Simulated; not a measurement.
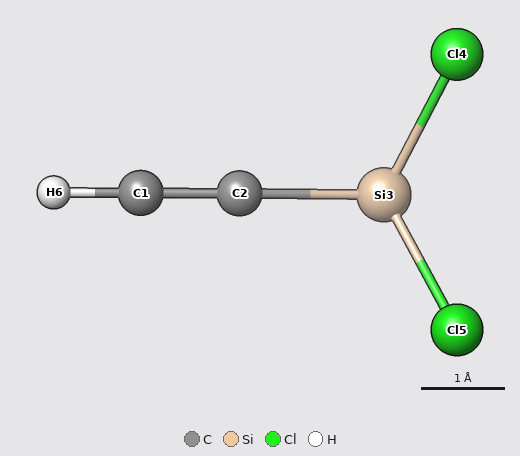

*The starting structure (ball-and-stick view, seen at a tilt; atoms are numbered from 1 in the order of the input).*

Bond lengths as drawn: Cl–Si 2.04 Å, C–C 1.21 Å, C–H 1.07 Å and C–Si 1.80 Å.

Geometry relaxation, with input and output: C₂HCl₂Si

The run: geometry relaxation of C₂HCl₂Si, multiplicity 2, SMILES C#C[Si](Cl)Cl. Method and program: HF/3-21G, UHF.

The geometry comes from this level: PBE0-D4/def2-TZVP. Figures and captions count atoms from 1; the log counts them from 0 in places.

The input
```yaml
crystal:
  periodic: [false, false, false]
  atoms:
    - {symbol: C, position_ang: [1.324500, 0.483500, 1.111500]}
    - {symbol: C, position_ang: [0.521500, 0.095400, 0.297200]}
    - {symbol: Si, position_ang: [-0.504400, -0.583800, -1.021800]}
    - {symbol: Cl, position_ang: [-1.914000, -1.830600, -0.226100]}
    - {symbol: Cl, position_ang: [-1.406000, 0.937000, -2.046300]}
    - {symbol: H, position_ang: [2.020400, 0.834500, 1.839400]}
basis:
  gaussian: {orbitals: 3-21G.json}
relax: {f_tol: 0.002}
output: {orbitals: {seedname: orbitals}}
magnetization: {spin_polarized: true, initial_magnetization: 1}
hamiltonian: {xc: hf}
```

Machine: 1 thread of Arm Neoverse V2, 112 GiB of memory available, shared host.

Launched with:
```bash
dft run input.yaml --threads 1 --pin off --max-ram 3480MiB --events-out events.jsonl --progress --plain --runs-dir runs
```

What the program printed
```
The last accepted step is kept in runs//last_step.txt (removed where the run ends without a failure and the disk answers)
Functional definition: HF
  name "HF"
  exchange = exact_x
  correlation = 0
782 factors; integrals over basis functions are off by at most 5.9e-4 eV
mean field evaluation 1: about -34770.6338 eV, gradient 1.6e1 eV
mean field evaluation 2: about -34770.8701 eV, gradient 1.6e1 eV
mean field evaluation 4: about -34772.9492 eV, gradient 1.7e0 eV
mean field evaluation 8: about -34773.0034 eV, gradient 2.5e-1 eV
mean field evaluation 16: about -34773.0208 eV, gradient 2.7e-2 eV
mean field evaluation 32: about -34772.0704 eV, gradient 4.8e0 eV
mean field -34773.02084572 eV, -1277.8849460800 hartree, gradient 2.3e-5 eV, S^2 0.833786; 0 other end points of the search recorded, 0 dependent functions left out
the calculation of the forces begins
reference -34773.02084572 eV, -1277.8849460800 hartree; 31, 30 occupied and 28, 29 virtual orbitals, 782 factors
relax step   1: F+E_penalty+E_count = -34773.02084572 eV  Δ(F+E_penalty+E_count) = +0.000e0 eV  max|allowed force component| = 2.177e0 eV/Å  Δτ_max = 0.0000 Å  (114 SCF iters, accepted)
these checks for a lower state are left out or cut short: starts, cluster_reference, orbital_swaps, neighbouring_geometries, increment
782 factors; integrals over basis functions are off by at most 5.9e-4 eV
mean field evaluation 64: about -34772.8613 eV, gradient 1.0e1 eV
mean field -34773.30484859 eV, -1277.8953829930 hartree, gradient 2.8e-5 eV, S^2 0.802375; 0 other end points of the search recorded, 0 dependent functions left out
the calculation of the forces begins
reference -34773.30484859 eV, -1277.8953829930 hartree; 31, 30 occupied and 28, 29 virtual orbitals, 782 factors
relax step   2: F+E_penalty+E_count = -34773.30484859 eV  Δ(F+E_penalty+E_count) = -2.840e-1 eV  max|allowed force component| = 2.766e-1 eV/Å  Δτ_max = 0.1337 Å  (71 SCF iters, accepted)
these checks for a lower state are left out or cut short: starts, cluster_reference, orbital_swaps, neighbouring_geometries, increment
782 factors; integrals over basis functions are off by at most 5.9e-4 eV
mean field -34773.31510553 eV, -1277.8957599286 hartree, gradient 2.5e-5 eV, S^2 0.795352; 0 other end points of the search recorded, 0 dependent functions left out
the calculation of the forces begins
reference -34773.31510553 eV, -1277.8957599286 hartree; 31, 30 occupied and 28, 29 virtual orbitals, 782 factors
relax step   3: F+E_penalty+E_count = -34773.31510553 eV  Δ(F+E_penalty+E_count) = -1.026e-2 eV  max|allowed force component| = 2.092e-1 eV/Å  Δτ_max = 0.0361 Å  (71 SCF iters, accepted)
these checks for a lower state are left out or cut short: starts, cluster_reference, orbital_swaps, neighbouring_geometries, increment
782 factors; integrals over basis functions are off by at most 5.9e-4 eV
mean field -34773.31690290 eV, -1277.8958259809 hartree, gradient 2.1e-5 eV, S^2 0.792429; 0 other end points of the search recorded, 0 dependent functions left out
the calculation of the forces begins
reference -34773.31690290 eV, -1277.8958259809 hartree; 31, 30 occupied and 28, 29 virtual orbitals, 782 factors
relax step   4: F+E_penalty+E_count = -34773.31690290 eV  Δ(F+E_penalty+E_count) = -1.797e-3 eV  max|allowed force component| = 1.270e-1 eV/Å  Δτ_max = 0.0098 Å  (69 SCF iters, accepted)
these checks for a lower state are left out or cut short: starts, cluster_reference, orbital_swaps, neighbouring_geometries, increment
782 factors; integrals over basis functions are off by at most 5.9e-4 eV
mean field evaluation 96: about -34773.3146 eV, gradient 8.4e-1 eV
mean field -34773.31884291 eV, -1277.8958972749 hartree, gradient 2.5e-5 eV, S^2 0.788096; 0 other end points of the search recorded, 0 dependent functions left out
the calculation of the forces begins
reference -34773.31884291 eV, -1277.8958972749 hartree; 31, 30 occupied and 28, 29 virtual orbitals, 782 factors
relax step   5: F+E_penalty+E_count = -34773.31884291 eV  Δ(F+E_penalty+E_count) = -1.940e-3 eV  max|allowed force component| = 3.699e-2 eV/Å  Δτ_max = 0.0226 Å  (69 SCF iters, accepted)
these checks for a lower state are left out or cut short: starts, cluster_reference, orbital_swaps, neighbouring_geometries, increment
782 factors; integrals over basis functions are off by at most 6.0e-4 eV
mean field -34773.31920190 eV, -1277.8959104675 hartree, gradient 2.2e-5 eV, S^2 0.786591; 0 other end points of the search recorded, 0 dependent functions left out
the calculation of the forces begins
reference -34773.31920190 eV, -1277.8959104675 hartree; 31, 30 occupied and 28, 29 virtual orbitals, 782 factors
relax step   6: F+E_penalty+E_count = -34773.31920190 eV  Δ(F+E_penalty+E_count) = -3.590e-4 eV  max|allowed force component| = 5.340e-3 eV/Å  Δτ_max = 0.0104 Å  (66 SCF iters, accepted)
these checks for a lower state are left out or cut short: starts, cluster_reference, orbital_swaps, neighbouring_geometries, increment
782 factors; integrals over basis functions are off by at most 6.0e-4 eV
mean field -34773.31920443 eV, -1277.8959105605 hartree, gradient 1.9e-5 eV, S^2 0.786538; 0 other end points of the search recorded, 0 dependent functions left out
the calculation of the forces begins
reference -34773.31920443 eV, -1277.8959105605 hartree; 31, 30 occupied and 28, 29 virtual orbitals, 782 factors
relax step   7: F+E_penalty+E_count = -34773.31920443 eV  Δ(F+E_penalty+E_count) = -2.531e-6 eV  max|allowed force component| = 1.017e-3 eV/Å  Δτ_max = 0.0007 Å  (71 SCF iters, accepted)
782 factors; integrals over basis functions are off by at most 6.0e-4 eV
mean field evaluation 128: about -34773.3192 eV, gradient 1.9e-5 eV
mean field evaluation 160: about -34770.6971 eV, gradient 8.8e0 eV
```

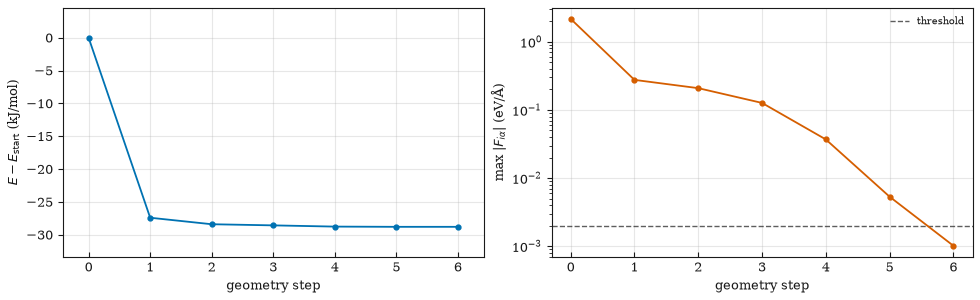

*Progress of the relaxation, step by step (the first geometry is step 0 here and step 1 in the log).*

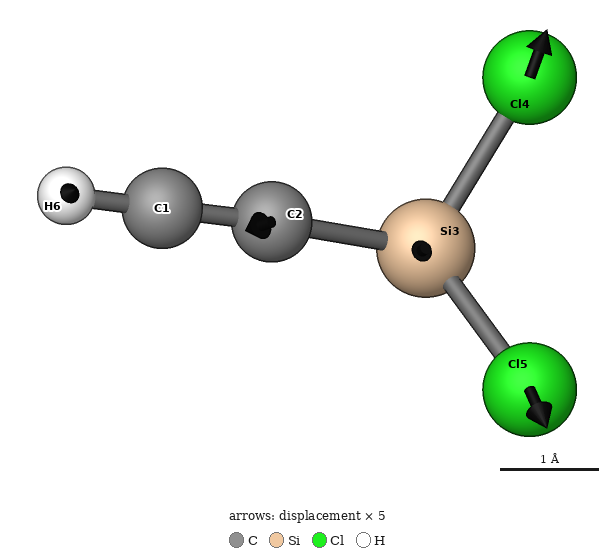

*The starting structure with the displacements as black arrows, magnified 5 times (ball-and-stick view, seen at a tilt). The two geometries are laid on each other by the best rigid fit.*

The largest moves after the best rigid fit, 0.11 Å, are those of Cl4 and Cl5. By element the largest moves are Cl 0.11 Å, C 0.08 Å, Si 0.05 Å, H 0.05 Å. Among the contacts that change: Si3–Cl4 2.043 → 2.169 Å, C2–Si3 1.804 → 1.828 Å, C1–H6 1.066 → 1.053 Å, C1–C2 1.208 → 1.197 Å. Among the angles that change: C1–C2–Si3 172.9° → 177.3°. Over 6 geometry steps the energy falls by 28.8 kJ/mol. The largest force component goes from 2.2 to 0.001 eV/Å. (Atoms are counted from 1 in the order of the input.)

```
mean field -34773.31920443 eV, -1277.8959105605 hartree, gradient 1.9e-5 eV, S^2 0.786538; 1 other end points of the search recorded, 0 dependent functions left out
the calculation of the forces begins
reference -34773.31920443 eV, -1277.8959105605 hartree; 31, 30 occupied and 28, 29 virtual orbitals, 782 factors
Total energy: -34773.31920443 eV, -1277.8959105605 hartree
Atom 0 at     1.335902     0.487296     1.120405 Å, force     0.001017    -0.000094     0.000105 eV/Å
Atom 1 at     0.596230     0.069021     0.277944 Å, force     0.000231     0.000094     0.000376 eV/Å
Atom 2 at    -0.465479    -0.607568    -1.047149 Å, force    -0.000032     0.000030    -0.000121 eV/Å
Atom 3 at    -1.973212    -1.896109    -0.168703 Å, force    -0.000148    -0.000015     0.000008 eV/Å
Atom 4 at    -1.436567     1.027122    -2.091203 Å, force    -0.000157     0.000014    -0.000064 eV/Å
Atom 5 at     1.985126     0.856237     1.862605 Å, force    -0.000912    -0.000029    -0.000304 eV/Å
Dipole moment:     0.872205     0.005268     0.251494 e Å
```

Trajectory as extended XYZ (Å, eV, eV/Å), 7 frames, from step=1 to step=7
```
6
Properties=species:S:1:pos:R:3:forces:R:3 step=1 energy=-34773.02085
C     1.3245    0.4835    1.1115   -0.2983   0.0035  -0.0786
C     0.5215    0.0954    0.2972    1.1518   0.4021   0.9334
Si   -0.5044   -0.5838   -1.0218    2.1771  -0.4802  -0.1283
Cl   -1.9140   -1.8306   -0.2261   -1.6473  -1.5204   0.9238
Cl   -1.4060    0.9370   -2.0463   -1.0370   1.7918  -1.2545
H     2.0204    0.8345    1.8394   -0.3464  -0.1969  -0.3958
6
Properties=species:S:1:pos:R:3:forces:R:3 step=2 energy=-34773.30485
C     1.3460    0.4890    1.1258   -0.1847   0.0370   0.0043
C     0.5574    0.0977    0.3106    0.2766   0.0800   0.1994
Si   -0.4899   -0.5812   -1.0139   -0.0841  -0.1433  -0.2392
Cl   -1.9727   -1.9422   -0.1816    0.0431   0.1816  -0.0336
Cl   -1.4266    1.0321   -2.1377   -0.0106  -0.1059   0.1554
H     2.0278    0.8405    1.8506   -0.0403  -0.0495  -0.0863
6
Properties=species:S:1:pos:R:3:forces:R:3 step=3 energy=-34773.31511
C     1.3420    0.4896    1.1256   -0.1175   0.0501   0.0431
C     0.5681    0.0906    0.3029    0.2092  -0.0282   0.0156
Si   -0.4644   -0.5983   -1.0328   -0.1700  -0.0079  -0.0584
Cl   -1.9777   -1.9084   -0.1859    0.0476   0.0405  -0.0157
Cl   -1.4406    1.0172   -2.1101    0.0324  -0.0402   0.0374
H     2.0145    0.8453    1.8542   -0.0016  -0.0143  -0.0220
6
Properties=species:S:1:pos:R:3:forces:R:3 step=4 energy=-34773.31690
C     1.3411    0.4894    1.1251   -0.0853   0.0415   0.0391
C     0.5752    0.0860    0.2979    0.1270  -0.0486  -0.0383
Si   -0.4641   -0.6012   -1.0371   -0.0823   0.0108  -0.0063
Cl   -1.9771   -1.9021   -0.1847    0.0163   0.0014   0.0046
Cl   -1.4414    1.0159   -2.1038    0.0159  -0.0004   0.0058
H     2.0083    0.8479    1.8564    0.0084  -0.0048  -0.0048
6
Properties=species:S:1:pos:R:3:forces:R:3 step=5 energy=-34773.31884
C     1.3378    0.4884    1.1227   -0.0324   0.0050  -0.0014
C     0.5899    0.0748    0.2849    0.0183  -0.0274  -0.0365
Si   -0.4659   -0.6057   -1.0445    0.0370   0.0124   0.0286
Cl   -1.9742   -1.8957   -0.1759   -0.0211  -0.0268   0.0196
Cl   -1.4388    1.0208   -2.0940   -0.0100   0.0323  -0.0193
H     1.9933    0.8535    1.8608    0.0083   0.0044   0.0090
6
Properties=species:S:1:pos:R:3:forces:R:3 step=6 energy=-34773.31920
C     1.3358    0.4875    1.1206    0.0053   0.0009   0.0029
C     0.5958    0.0693    0.2783    0.0004  -0.0013  -0.0017
Si   -0.4653   -0.6076   -1.0471   -0.0008   0.0017   0.0023
Cl   -1.9733   -1.8960   -0.1691   -0.0002  -0.0014   0.0004
Cl   -1.4368    1.0268   -2.0913    0.0002   0.0009  -0.0012
H     1.9858    0.8560    1.8625   -0.0050  -0.0009  -0.0027
6
Properties=species:S:1:pos:R:3:forces:R:3 step=7 energy=-34773.31920
C     1.3359    0.4873    1.1204    0.0010  -0.0001   0.0001
C     0.5962    0.0690    0.2779    0.0002   0.0001   0.0004
Si   -0.4655   -0.6076   -1.0471    0.0000   0.0000  -0.0001
Cl   -1.9732   -1.8961   -0.1687   -0.0001   0.0000   0.0000
Cl   -1.4366    1.0271   -2.0912   -0.0002   0.0000  -0.0001
H     1.9851    0.8562    1.8626   -0.0009   0.0000  -0.0003
```

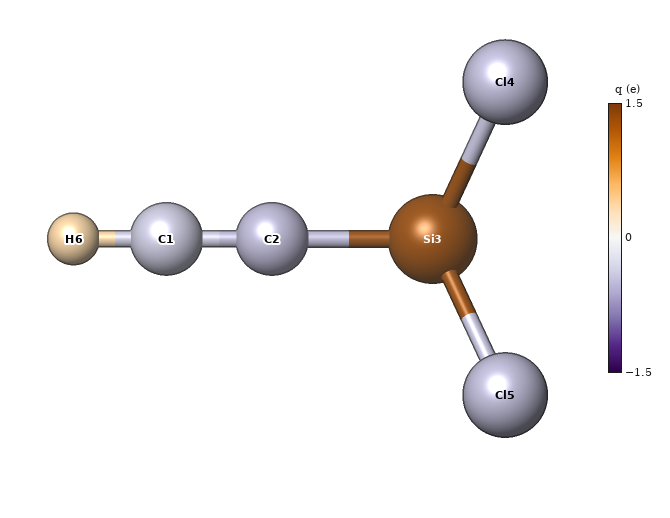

*Mulliken charges, as the colour of each atom (ball-and-stick view, seen on its broad side; atoms are numbered from 1 in the order of the input; Mulliken charges depend strongly on the basis).*

By element: C −0.49 to −0.38, Si +1.38, Cl −0.44 and H +0.36 e.

Results in brief

- outcome: converged
- total energy: −1277.895911 hartree
- basis functions: 59
- largest force: 0.001 eV/Å
- ⟨S²⟩: 0.787
- SCF solution under orbital rotations: stable
- HOMO (either spin): −10.38 eV
- LUMO (either spin): −0.60 eV
- dipole moment: 4.36 D
- wall time: 16 s
- peak memory: 0.18 GiB
